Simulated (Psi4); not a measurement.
# r2SCAN/def2-TZVPD (density fitting, sweep point 7) run of CH5FOSi (SMILES CO[SiH2]F)

What is the vertical electron affinity of CH5FOSi at r2SCAN/def2-TZVPD (density fitting, sweep point 7)? 

The calculation is run with Psi4 1.11.

4 further runs of the same task are left out: 4 set aside as unsound or not needed. Runs told in other sessions of the task aren't counted.

## 1. The system as given

CH5FOSi: 9 atoms, total charge 0, spin state singlet. SMILES: `CO[SiH2]F`. The coordinates come from a PBE0-D4/def2-TZVP relaxation. This is one conformer, not always the lowest.

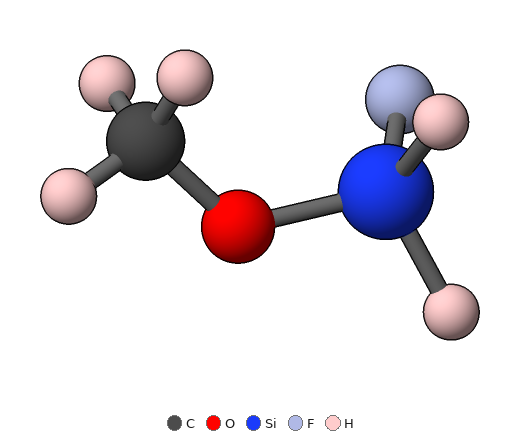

The structure, seen from a chosen angle (carbon dark grey, oxygen red, silicon blue, fluorine light blue, hydrogen pink).

## 2. A single-point energy at r2SCAN/def2-TZVPD (density fitting, sweep point 7)

File calc.dat:

```
memory 1600 mb

molecule {
  0 1
  C     -0.52950126     2.17450785    -1.30088746
  O     -1.40520035    -0.12132042    -0.26078221
  Si     0.31917474    -2.13104415     1.28482479
  F      2.27145080    -3.52471717    -0.54820955
  H      0.35829207     1.85004188    -3.13845715
  H     -2.14653990     3.42720730    -1.55524460
  H      0.83790456     3.10576489    -0.05480206
  H     -1.41389309    -4.04722644     2.32795361
  H      1.87536421    -0.82051908     3.21310133
  units au
  symmetry c1
}

set basis def2-TZVPD
set reference rks
set puream true
set scf_type df
set dft_radial_points 150
set dft_spherical_points 974

result, w = energy('r2scan', return_wfn=True)
```

Launch:

```console
psi4 -n 1 calc.dat calc.out
```

calc.out:

```text
Psi4 1.11 release

   => Loading Basis Set <=

    Name: DEF2-TZVPD
    Role: ORBITAL
    Keyword: BASIS

         ---------------------------------------------------------
                                   SCF
                              RKS Reference
                        1 Threads,   1525 MiB Core
         ---------------------------------------------------------

  ==> Geometry <==

    Molecular point group: c1
    Full point group: C1

    Geometry (in Bohr), charge = 0, multiplicity = 1:

       Center              X                  Y                   Z               Mass
    ------------   -----------------  -----------------  -----------------  -----------------
         C           -0.813976617472     3.410459389448    -1.382718587014    12.000000000000
         O           -1.689675707472     1.114631119448    -0.342613337014    15.994914619570
         SI           0.034699382528    -0.895092610552     1.202993662986    27.976926534650
         F            1.986975442528    -2.288765630552    -0.630040677014    18.998403162730
         H            0.073816712528     3.085993419448    -3.220288277014     1.007825032230
         H           -2.431015257472     4.663158839448    -1.637075727014     1.007825032230
         H            0.553429202528     4.341716429448    -0.136633187014     1.007825032230
         H           -1.698368447472    -2.811274900552     2.246122482986     1.007825032230
         H            1.590888852528     0.415432459448     3.131270202986     1.007825032230

  Running in c1 symmetry.

  Rotational constants: A =      0.43449  B =      0.12727  C =      0.10921 [cm^-1]
  Rotational constants: A =  13025.71929  B =   3815.40594  C =   3273.92887 [MHz]
  Nuclear repulsion =  182.271974624346029

  Charge       = 0
  Multiplicity = 1
  Electrons    = 42
  Nalpha       = 21
  Nbeta        = 21

  ==> Algorithm <==

  SCF Algorithm Type is DF.
  DIIS enabled.
  MOM disabled.
  Fractional occupation disabled.
  Guess Type is SAD.
  Energy threshold   = 1.00e-06
  Density threshold  = 1.00e-06
  Integral threshold = 1.00e-12

  ==> Primary Basis <==

  Basis Set: DEF2-TZVPD
    Blend: DEF2-TZVPD
    Number of shells: 81
    Number of basis functions: 205
    Number of Cartesian functions: 229
    Spherical Harmonics?: true
    Max angular momentum: 3

  ==> DFT Potential <==

   => LibXC <=

    Version 7.1.2

   => Composite Functional: R2SCAN <=

    r2SCAN Meta-GGA XC Functional  (0.1021/acs.jpclett.0c02405)

    Deriv               =              1
    GGA                 =           TRUE
    Meta                =           TRUE

    Exchange Hybrid     =          FALSE
    MP2 Hybrid          =          FALSE

   => Exchange Functionals <=

    1.0000   XC_MGGA_X_R2SCAN

   => Correlation Functionals <=

    1.0000   XC_MGGA_C_R2SCAN

   => LibXC Density Thresholds  <==

    XC_MGGA_C_R2SCAN:  1.00E-15
    XC_MGGA_X_R2SCAN:  1.00E-11

   => Molecular Quadrature <=

    Radial Scheme          =       TREUTLER
    Pruning Scheme         =           NONE
    Nuclear Scheme         =       TREUTLER

    Blocking Scheme        =         OCTREE
    BS radius alpha        =              1
    Pruning alpha          =              1
    Radial Points          =            150
    Spherical Points       =            974
    Total Points           =        1249413
    Total Blocks           =           8248
    Max Points             =            256
    Max Functions          =            201
    Weights Tolerance      =       1.00E-15

   => Loading Basis Set <=

    Name: (DEF2-TZVPD AUX)
    Role: JKFIT
    Keyword: DF_BASIS_SCF

  ==> Integral Setup <==

  DFHelper Memory: AOs need 0.148 GiB; user supplied 0.148 GiB.
  SCF_SUBTYPE=INCORE selected. In-core MEM_DF algorithm will be used.
  Using in-core AOs.

  ==> MemDFJK: Density-Fitted J/K Matrices <==

    J tasked:                   Yes
    K tasked:                    No
    wK tasked:                   No
    Memory [MiB]:               151
    Algorithm:                 Core
    Schwarz Cutoff:           1E-12
    Mask sparsity (%):       1.5848
    Fitting Condition:        1E-10

   => Auxiliary Basis Set <=

  Basis Set: (DEF2-TZVPD AUX)
    Blend: DEF2-UNIVERSAL-JKFIT
    Number of shells: 143
    Number of basis functions: 447
    Number of Cartesian functions: 530
    Spherical Harmonics?: true
    Max angular momentum: 4

  Cached 6.7% of DFT collocation blocks in 0.934 [GiB].

  Minimum eigenvalue in the overlap matrix is 3.1981635199E-05.
  Reciprocal condition number of the overlap matrix is 2.9227413985E-06.
    Using symmetric orthogonalization.

  ==> Pre-Iterations <==

  SCF Guess: Superposition of Atomic Densities via on-the-fly atomic UHF (no occupation information).

   -------------------------
    Irrep   Nso     Nmo
   -------------------------
     A        205     205
   -------------------------
    Total     205     205
   -------------------------

  ==> Iterations <==

                           Total Energy        Delta E     RMS |[F,P]|

   @DF-RKS iter SAD:  -505.13383486102657   -5.05134e+02   0.00000e+00
   @DF-RKS iter   1:  -505.44550543288068   -3.11671e-01   4.27111e-03 ADIIS/DIIS
   @DF-RKS iter   2:  -504.82899883234552    6.16507e-01   7.24660e-03 ADIIS/DIIS
   @DF-RKS iter   3:  -505.71337325654201   -8.84374e-01   1.37520e-03 ADIIS/DIIS
   @DF-RKS iter   4:  -505.73978543261887   -2.64122e-02   4.82433e-04 ADIIS/DIIS
   @DF-RKS iter   5:  -505.74284808808619   -3.06266e-03   1.83857e-04 ADIIS/DIIS
   @DF-RKS iter   6:  -505.74324770808937   -3.99620e-04   6.03630e-05 DIIS
   @DF-RKS iter   7:  -505.74330697972806   -5.92716e-05   1.27955e-05 DIIS
   @DF-RKS iter   8:  -505.74330945904347   -2.47932e-06   2.43449e-06 DIIS
   @DF-RKS iter   9:  -505.74330959087126   -1.31828e-07   4.50055e-07 DIIS
  Energy and wave function converged.

  ==> Post-Iterations <==

   Electrons on quadrature grid:
      Ntotal   =   42.0000000056 ; deviation = 5.642e-09

    Orbital Energies [Eh]
    ---------------------

    Doubly Occupied:

       1A    -65.863536     2A    -24.478696     3A    -18.969416
       4A    -10.093285     5A     -5.237714     6A     -3.580749
       7A     -3.578994     8A     -3.577377     9A     -1.147173
      10A     -0.995751    11A     -0.669253    12A     -0.524192
      13A     -0.459210    14A     -0.438519    15A     -0.437420
      16A     -0.404924    17A     -0.401868    18A     -0.374453
      19A     -0.320500    20A     -0.292069    21A     -0.278702

    Virtual:

      22A      0.004939    23A      0.008682    24A      0.031241
      25A      0.052612    26A      0.057810    27A      0.080063
      28A      0.082668    29A      0.095027    30A      0.107996
      31A      0.110315    32A      0.119116    33A      0.132885
      34A      0.147631    35A      0.154494    36A      0.165477
      37A      0.176550    38A      0.183874    39A      0.195625
      40A      0.196981    41A      0.213434    42A      0.216426
      43A      0.225085    44A      0.234970    45A      0.250581
      46A      0.266614    47A      0.278874    48A      0.288489
      49A      0.291631    50A      0.302833    51A      0.306192
      52A      0.313488    53A      0.324201    54A      0.332028
      55A      0.345850    56A      0.353222    57A      0.364881
      58A      0.378576    59A      0.388342    60A      0.390638
      61A      0.412532    62A      0.416760    63A      0.424742
      64A      0.445761    65A      0.447691    66A      0.453403
      67A      0.467545    68A      0.497362    69A      0.505641
      70A      0.514349    71A      0.520545    72A      0.535507
      73A      0.542842    74A      0.575120    75A      0.588772
      76A      0.602946    77A      0.609416    78A      0.628851
      79A      0.641644    80A      0.667623    81A      0.674582
      82A      0.699877    83A      0.704602    84A      0.713867
      85A      0.737503    86A      0.742239    87A      0.761840
      88A      0.787833    89A      0.802675    90A      0.828319
      91A      0.865135    92A      0.879415    93A      0.905574
      94A      0.918554    95A      0.962624    96A      0.976138
      97A      1.003362    98A      1.039537    99A      1.064146
     100A      1.090389   101A      1.113769   102A      1.131034
     103A      1.136107   104A      1.174769   105A      1.184106
     106A      1.195358   107A      1.220245   108A      1.229576
     109A      1.271257   110A      1.311842   111A      1.334187
     112A      1.398854   113A      1.416241   114A      1.459092
     115A      1.475377   116A      1.475883   117A      1.579828
     118A      1.609457   119A      1.617132   120A      1.690420
     121A      1.720738   122A      1.776157   123A      1.810323
     124A      1.833813   125A      1.902133   126A      1.926517
     127A      1.988490   128A      2.018371   129A      2.042800
     130A      2.057050   131A      2.089133   132A      2.114618
     133A      2.158223   134A      2.210765   135A      2.230735
     136A      2.275355   137A      2.292638   138A      2.343874
     139A      2.403319   140A      2.452584   141A      2.504776
     142A      2.516971   143A      2.529752   144A      2.575453
     145A      2.595924   146A      2.656617   147A      2.681291
     148A      2.727072   149A      2.756117   150A      2.822676
     151A      2.875865   152A      2.908077   153A      3.017581
     154A      3.057426   155A      3.118624   156A      3.163641
     157A      3.258756   158A      3.323029   159A      3.383902
     160A      3.414915   161A      3.484673   162A      3.512983
     163A      3.531788   164A      3.584150   165A      3.674959
     166A      3.695224   167A      3.758756   168A      3.782050
     169A      3.936310   170A      4.380449   171A      4.403511
     172A      4.442693   173A      4.573149   174A      4.759485
     175A      5.308138   176A      5.323814   177A      5.474534
     178A      5.493477   179A      5.897994   180A      5.949424
     181A      6.198127   182A      6.371361   183A      6.425758
     184A      6.650027   185A      6.679862   186A      6.795676
     187A      6.881004   188A      6.968215   189A      6.974705
     190A      6.999647   191A      7.042406   192A      7.094019
     193A      7.100844   194A      7.165233   195A      7.354975
     196A      7.422459   197A      8.568366   198A      8.580925
     199A      8.699533   200A      8.728912   201A      8.957212
     202A     11.921809   203A     22.510904   204A     44.132868
     205A     57.309402

    Final Occupation by Irrep:
              A
    DOCC [    21 ]
    NA   [    21 ]
    NB   [    21 ]

  @DF-RKS Final Energy:  -505.74330959087126

   => Energetics <=

    Nuclear Repulsion Energy =            182.2719746243460293
    One-Electron Energy =               -1061.3729107637818743
    Two-Electron Energy =                 420.6373174525612058
    DFT Exchange-Correlation Energy =     -47.2796909039966451
    Empirical Dispersion Energy =           0.0000000000000000
    VV10 Nonlocal Energy =                  0.0000000000000000
    Total Energy =                       -505.7433095908712630

Computation Completed

Properties will be evaluated at   0.000000,   0.000000,   0.000000 [a0]

Properties computed using the SCF density matrix

 Multipole Moments:

 ------------------------------------------------------------------------------------
     Multipole            Electronic (a.u.)      Nuclear  (a.u.)        Total (a.u.)
 ------------------------------------------------------------------------------------

 L = 1.  Multiply by 2.5417464519 to convert [e a0] to [Debye]
 Dipole X            :          1.8924556           -1.9439440           -0.0514884
 Dipole Y            :         -5.3447900            5.9446443            0.5998543
 Dipole Z            :         -0.3967253            0.5177225            0.1209972
 Magnitude           :                                                    0.6140981

 ------------------------------------------------------------------------------------

	total time  =        247 seconds =       4.12 minutes

    Psi4 run time: 0:04:07.14
```

Run time: 4.1 min. Hardware: 1 thread of Intel Xeon at 2.60GHz (Ice Lake), shared host; peak memory 1.4 GiB.

[end of part 1 of 2]
